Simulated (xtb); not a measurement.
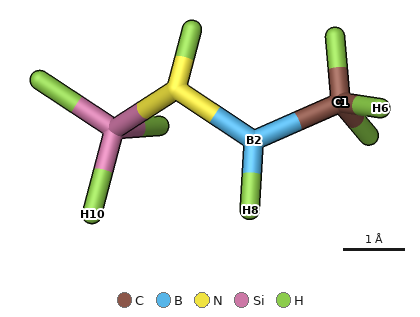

Figure 1. The input geometry (stick view, seen at a tilt; atoms are numbered from 1 in the order of the input). Bond lengths as drawn: B–C 1.59 Å, B–H 1.18 Å, B–N 1.53 Å, C–H 1.11 Å, H–N 1.04 Å, H–Si 1.47 Å and N–Si 1.79 Å.

## Run report: CH8BNSi, molecular dynamics (part 1 of 4)

- system: CH8BNSi, SMILES CBN[SiH3]
- method: GFN2-xTB, ALPB solvent dmf (xtb 6.7.1)

The geometry comes from this level: RDKit embedding + UFF.

## Log
```
* xtb version 6.7.1
   ID    Z sym.   atoms
    1    6 C      1
    2    5 B      2
    3    7 N      3
    4   14 Si     4
    5    1 H      5-12

           -------------------------------------------------
          |                Calculation Setup                |
           -------------------------------------------------

          program call               : xtb embedded.xyz --alpb dmf --uhf 0 --omd -I xtb.inp --gfn 2
          coordinate file            : embedded.xyz
          omp threads                :                     1

           -------------------------------------------------
          |                 G F N 2 - x T B                 |
           -------------------------------------------------

      * Hamiltonian:
        H0-scaling (s, p, d)           1.850000    2.230000    2.230000
        zeta-weighting                 0.500000
      * Dispersion:
        s8                             2.700000
        a1                             0.520000
        a2                             5.000000
        s9                             5.000000
      * Repulsion:
        kExp                           1.500000    1.000000
        rExp                           1.000000
      * Coulomb:
        alpha                          2.000000
        third order                    shell-resolved
        anisotropic                    true
        a3                             3.000000
        a5                             4.000000
        cn-shift                       1.200000
        cn-exp                         4.000000
        max-rad                        5.000000

      * Solvation model:               ALPB
        Solvent                        dmf
        Parameter file                 internal GFN2-xTB/ALPB
        Dielectric constant                3.7000E+01
        Reference state                gsolv [1 M gas/solution]
        Free energy shift                  6.0086E-03 Eh       3.7705E+00 kcal/mol
        Temperature                        1.0000E+02 K
        Density                            9.5000E-01 kg/L
        Solvent mass                       7.3100E+01 g/mol
        Interaction kernel             P16
        Born radius scaling (c1)           1.8540E+00
        Born radii integrator          GBOBC
        Born offset                        0.0000E+00 a0       0.0000E+00 AA
        H-bond correction              true
        Ion screening                  false
        Surface tension                    1.0000E-05 Eh       1.5569E+01 dyn/cm
        Grid points                               230 per atom

          ...................................................
          :                      SETUP                      :
          :.................................................:
          :  # basis functions                  30          :
          :  # atomic orbitals                  29          :
          :  # shells                           17          :
          :  # electrons                        24          :
          :  max. iterations                   250          :
          :  Hamiltonian                  GFN2-xTB          :
          :  restarted?                      false          :
          :  GBSA solvation                   true          :
          :  PC potential                    false          :
          :  electronic temp.          300.0000000     K    :
          :  accuracy                    1.0000000          :
          :  -> integral cutoff          0.2500000E+02      :
          :  -> integral neglect         0.1000000E-07      :
          :  -> SCF convergence          0.1000000E-05 Eh   :
          :  -> wf. convergence          0.1000000E-03 e    :
          :  Broyden damping             0.4000000          :
          :  net charge                          0          :
          :  unpaired electrons                  0          :
          ...................................................

 iter      E             dE          RMSdq      gap      omega  full diag
   1    -12.0534800 -0.120535E+02  0.697E+00    5.66       0.0  T
   2    -12.2056130 -0.152133E+00  0.497E+00    3.35       1.0  T
   3    -12.2253491 -0.197361E-01  0.267E+00    4.95       1.0  T
   4    -12.2505063 -0.251572E-01  0.147E+00    4.17       1.0  T
   5    -12.2578286 -0.732229E-02  0.547E-01    4.43       1.0  T
   6    -12.2577954  0.331860E-04  0.325E-01    4.43       1.0  T
   7    -12.2578853 -0.898679E-04  0.140E-01    4.43       1.0  T
   8    -12.2579277 -0.423606E-04  0.502E-02    4.45       1.0  T
   9    -12.2579195  0.820905E-05  0.398E-02    4.44       1.0  T
  10    -12.2579334 -0.138937E-04  0.795E-03    4.45       3.6  T
  11    -12.2579336 -0.264916E-06  0.148E-03    4.45      19.5  T
  12    -12.2579336 -0.131073E-07  0.772E-04    4.45      37.4  T
  13    -12.2579336 -0.203256E-08  0.285E-04    4.45     101.3  T

   *** convergence criteria satisfied after 13 iterations ***

         #    Occupation            Energy/Eh            Energy/eV
      -------------------------------------------------------------
         1        2.0000           -0.7258709             -19.7520
       ...           ...                  ...                  ...
         6        2.0000           -0.4676837             -12.7263
         7        2.0000           -0.4656530             -12.6711
         8        2.0000           -0.4401704             -11.9776
         9        2.0000           -0.4338206             -11.8049
        10        2.0000           -0.4276953             -11.6382
        11        2.0000           -0.4175464             -11.3620
        12        2.0000           -0.3919673             -10.6660 (HOMO)
        13                         -0.2284654              -6.2169 (LUMO)
        14                         -0.1811626              -4.9297
        15                         -0.1672879              -4.5521
        16                         -0.1583643              -4.3093
        17                         -0.0597774              -1.6266
       ...                                ...                  ...
        29                          0.7188243              19.5602
      -------------------------------------------------------------
                  HL-Gap            0.1635019 Eh            4.4491 eV
             Fermi-level           -0.3102163 Eh           -8.4414 eV

 SCC (total)                   0 d,  0 h,  0 min,  0.006 sec
 SCC setup                      ...        0 min,  0.000 sec (  4.962%)
 Dispersion                     ...        0 min,  0.000 sec (  0.880%)
 classical contributions        ...        0 min,  0.000 sec (  0.201%)
 integral evaluation            ...        0 min,  0.001 sec ( 13.479%)
 iterations                     ...        0 min,  0.003 sec ( 52.428%)
 molecular gradient             ...        0 min,  0.002 sec ( 26.425%)
 printout                       ...        0 min,  0.000 sec (  1.457%)

         :::::::::::::::::::::::::::::::::::::::::::::::::::::
         ::                     SUMMARY                     ::
         :::::::::::::::::::::::::::::::::::::::::::::::::::::
         :: total energy             -12.135802490192 Eh    ::
         :: total w/o Gsasa/hb       -12.128401137820 Eh    ::
         :: gradient norm              0.075535492171 Eh/a0 ::
         :: HOMO-LUMO gap              4.449113052343 eV    ::
         ::.................................................::
         :: SCC energy               -12.257928922144 Eh    ::
         :: -> isotropic ES            0.045946851040 Eh    ::
         :: -> anisotropic ES          0.008050273933 Eh    ::
         :: -> anisotropic XC          0.005589576158 Eh    ::
         :: -> dispersion             -0.006365230744 Eh    ::
         :: -> Gsolv                  -0.007547857706 Eh    ::
         ::    -> Gelec               -0.000146505335 Eh    ::
         ::    -> Gsasa               -0.011138864971 Eh    ::
         ::    -> Ghb                 -0.002271083851 Eh    ::
         ::    -> Gshift               0.006008596451 Eh    ::
         :: repulsion energy           0.122126431953 Eh    ::
         :: add. restraining           0.000000000000 Eh    ::
         :: total charge               0.000000000000 e     ::
         :::::::::::::::::::::::::::::::::::::::::::::::::::::

      -----------------------------------------------------------
     |                   =====================                   |
     |                        A N C O P T                        |
     |                   =====================                   |
     |               Approximate Normal Coordinate               |
     |                Rational Function Optimizer                |
      -----------------------------------------------------------
      -----------------------------------------------------------
     |                   =====================                   |
     |                        A N C O P T                        |
     |                   =====================                   |
     |               Approximate Normal Coordinate               |
     |                Rational Function Optimizer                |
      -----------------------------------------------------------

          ...................................................
          :                      SETUP                      :
          :.................................................:
          :   optimization level             loose          :
          :   max. optcycles                   200          :
          :   ANC micro-cycles                  20          :
          :   degrees of freedom                30          :
          :.................................................:
          :   RF solver                   davidson          :
          :   write xtbopt.log                true          :
          :   linear?                        false          :
          :   energy convergence         0.5000000E-04 Eh   :
          :   grad. convergence          0.4000000E-02 Eh/α :
          :   maxmium RF displ.          1.0000000          :
          :   Hlow (freq-cutoff)         0.1000000E-01      :
          :   Hmax (freq-cutoff)         5.0000000          :
          :   S6 in model hess.         20.0000000          :
          ...................................................

generating ANC from exact Hessian ...
Using Lindh-Hessian (1995)
 Shifting diagonal of input Hessian by    8.6146048876039449E-003
 Lowest  eigenvalues of input Hessian
    0.000000    0.000000    0.000000    0.000000    0.000000    0.000000
    0.010000    0.010439    0.012426    0.016459    0.020903    0.026634
    0.026897    0.029961    0.032637    0.036659    0.043550    0.048545
 Highest eigenvalues
    0.783956    0.958872    1.026276    1.040276    1.119991    1.154368

........................................................................
.............................. CYCLE    1 ..............................
........................................................................

 iter      E             dE          RMSdq      gap      omega  full diag
   1    -12.2579336 -0.122579E+02  0.138E-04    4.45       0.0  T
   2    -12.2579336 -0.143221E-09  0.847E-05    4.45     340.9  T
   3    -12.2579336 -0.100064E-09  0.223E-05    4.45    1294.8  T
     SCC iter.                  ...        0 min,  0.001 sec
     gradient                   ...        0 min,  0.002 sec
 * total energy  :   -12.1358025 Eh     change       -0.3951275E-09 Eh
   gradient norm :     0.0755344 Eh/α   predicted     0.0000000E+00 (-100.00%)
   displ. norm   :     0.3184465 α      lambda       -0.1512629E-01
   maximum displ.:     0.1409408 α      in ANC's #6, #20, #13, ...

........................................................................
.............................. CYCLE    2 ..............................
........................................................................

 iter      E             dE          RMSdq      gap      omega  full diag
   1    -12.2851185 -0.122851E+02  0.600E-01    4.57       0.0  T
   2    -12.2852392 -0.120672E-03  0.398E-01    4.63       1.0  T
   3    -12.2851914  0.477790E-04  0.159E-01    4.59       1.0  T
   4    -12.2852555 -0.640451E-04  0.685E-02    4.63       1.0  T
   5    -12.2852561 -0.696844E-06  0.578E-02    4.61       1.0  T
   6    -12.2852632 -0.701304E-05  0.830E-03    4.62       3.5  T
   7    -12.2852632 -0.778922E-07  0.542E-03    4.62       5.3  T
   8    -12.2852633 -0.295670E-07  0.108E-03    4.62      26.8  T
   9    -12.2852633 -0.484947E-09  0.550E-04    4.62      52.5  T
  10    -12.2852633 -0.148340E-09  0.134E-04    4.62     216.2  T
     SCC iter.                  ...        0 min,  0.002 sec
     gradient                   ...        0 min,  0.002 sec
 * total energy  :   -12.1468899 Eh     change       -0.1108737E-01 Eh
   gradient norm :     0.0440314 Eh/α   predicted    -0.8330112E-02 ( -24.87%)
   displ. norm   :     0.4080458 α      lambda       -0.9091510E-02
   maximum displ.:     0.2158865 α      in ANC's #1, #2, #6, ...

........................................................................
.............................. CYCLE    3 ..............................
........................................................................

 iter      E             dE          RMSdq      gap      omega  full diag
   1    -12.3064050 -0.123064E+02  0.659E-01    4.82       0.0  T
   2    -12.3066294 -0.224358E-03  0.434E-01    4.88       1.0  T
   3    -12.3065533  0.761183E-04  0.206E-01    4.83       1.0  T
   4    -12.3066562 -0.102895E-03  0.581E-02    4.88       1.0  T
   5    -12.3066662 -0.100057E-04  0.517E-02    4.86       1.0  T
   6    -12.3066694 -0.317399E-05  0.101E-02    4.86       2.8  T
   7    -12.3066696 -0.213291E-06  0.777E-03    4.87       3.7  T
   8    -12.3066696 -0.548285E-07  0.225E-03    4.87      12.8  T
   9    -12.3066696 -0.309708E-08  0.817E-04    4.87      35.3  T
  10    -12.3066696 -0.334715E-09  0.149E-04    4.87     193.8  T
     SCC iter.                  ...        0 min,  0.002 sec
     gradient                   ...        0 min,  0.002 sec
 * total energy  :   -12.1520496 Eh     change       -0.5159787E-02 Eh
   gradient norm :     0.0223676 Eh/α   predicted    -0.5302627E-02 (   2.77%)
   displ. norm   :     0.4289820 α      lambda       -0.3372434E-02
   maximum displ.:     0.2954122 α      in ANC's #1, #2, #8, ...

........................................................................
.............................. CYCLE    4 ..............................
........................................................................

 iter      E             dE          RMSdq      gap      omega  full diag
   1    -12.3076607 -0.123077E+02  0.521E-01    4.88       0.0  T
   2    -12.3076687 -0.799373E-05  0.322E-01    4.89       1.0  T
   3    -12.3076650  0.370418E-05  0.289E-02    4.89       1.0  T
   4    -12.3076719 -0.684553E-05  0.180E-02    4.90       1.6  T
   5    -12.3076724 -0.504329E-06  0.556E-03    4.89       5.2  T
   6    -12.3076724 -0.106357E-07  0.357E-03    4.89       8.1  T
   7    -12.3076724 -0.339060E-08  0.199E-03    4.89      14.5  T
   8    -12.3076724 -0.412484E-08  0.102E-03    4.89      28.3  T
   9    -12.3076724 -0.101640E-08  0.178E-04    4.89     162.1  T
  10    -12.3076724 -0.178062E-10  0.649E-05    4.89     444.6  T
     SCC iter.                  ...        0 min,  0.002 sec
     gradient                   ...        0 min,  0.002 sec
 * total energy  :   -12.1545932 Eh     change       -0.2543556E-02 Eh
   gradient norm :     0.0108875 Eh/α   predicted    -0.1996529E-02 ( -21.51%)
   displ. norm   :     0.5755216 α      lambda       -0.2927409E-02
   maximum displ.:     0.4250638 α      in ANC's #1, #2, #4, ...

........................................................................
.............................. CYCLE    5 ..............................
........................................................................

 iter      E             dE          RMSdq      gap      omega  full diag
   1    -12.3058942 -0.123059E+02  0.476E-01    4.96       0.0  T
   2    -12.3059069 -0.127504E-04  0.314E-01    4.96       1.0  T
   3    -12.3059012  0.576298E-05  0.493E-02    4.96       1.0  T
   4    -12.3059045 -0.329663E-05  0.538E-02    4.97       1.0  T
   5    -12.3059127 -0.824680E-05  0.188E-02    4.97       1.5  T
   6    -12.3059128 -0.111219E-06  0.738E-03    4.97       3.9  T
   7    -12.3059129 -0.619513E-07  0.358E-03    4.96       8.1  T
   8    -12.3059129 -0.795551E-08  0.739E-04    4.96      39.0  T
   9    -12.3059129 -0.488518E-09  0.352E-04    4.96      82.0  T
     SCC iter.                  ...        0 min,  0.003 sec
     gradient                   ...        0 min,  0.003 sec
 * total energy  :   -12.1567869 Eh     change       -0.2193743E-02 Eh
   gradient norm :     0.0134751 Eh/α   predicted    -0.1948521E-02 ( -11.18%)
   displ. norm   :     0.4870837 α      lambda       -0.1796631E-02
   maximum displ.:     0.3968159 α      in ANC's #1, #2, #3, ...

........................................................................
.............................. CYCLE    6 ..............................
........................................................................
```

Timing: the xtb run behind this (12 atoms in its input) took 1.2 s (wall time) on one thread of Intel Xeon Platinum 8488C (Sapphire Rapids). The host was shared with other jobs.
